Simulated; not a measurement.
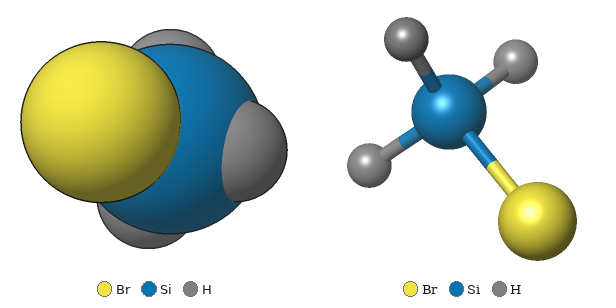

The same structure drawn twice, from different directions.

The geometry was computed by an optimisation with PBE0-D4/def2-TZVP.

Description:

The molecule is BrH3Si. The point group is C3v. Coordination: 1 Si tetrahedral.

Time and hardware: a run of the PBE0-D4/def2-TZVP relaxation behind this (5 atoms in its input) took 2.4 s on 4 threads of Arm Neoverse V2. The host was shared with other jobs. The program was a development build.
